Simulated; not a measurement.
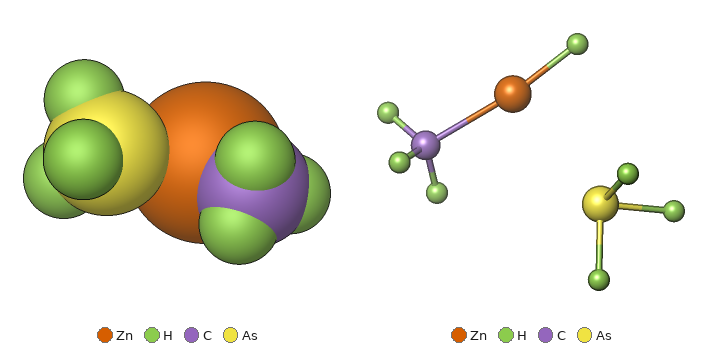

Two views of one molecule.

The geometry was computed by an optimisation with PBE0-D4/def2-TZVP.

Q: Give the formula.

A: CH₇AsZn, 10 atoms: 1 carbon, 7 hydrogen, 1 arsenic and 1 zinc. Judged by distances it falls into 2 fragments: CH4Zn, AsH3.

Q: How many bonds of each kind are drawn?

A: 3 As–H, 3 C–H, 1 Zn–H, 1 C–Zn. Sticks follow a distance rule.

Q: Which point group does it belong to?

A: Cs.

Q: How many atoms are distinct by symmetry?

A: 8: 1 Zn, 1 H, 1 C, 2 H, 1 As, 2 H, 1 H, 1 H.

Cost: the PBE0-D4/def2-TZVP run behind this (10 atoms in its input) needed 58 s of wall time on 8 threads of Arm Neoverse V1. The host was shared with other jobs. The program was a development build.
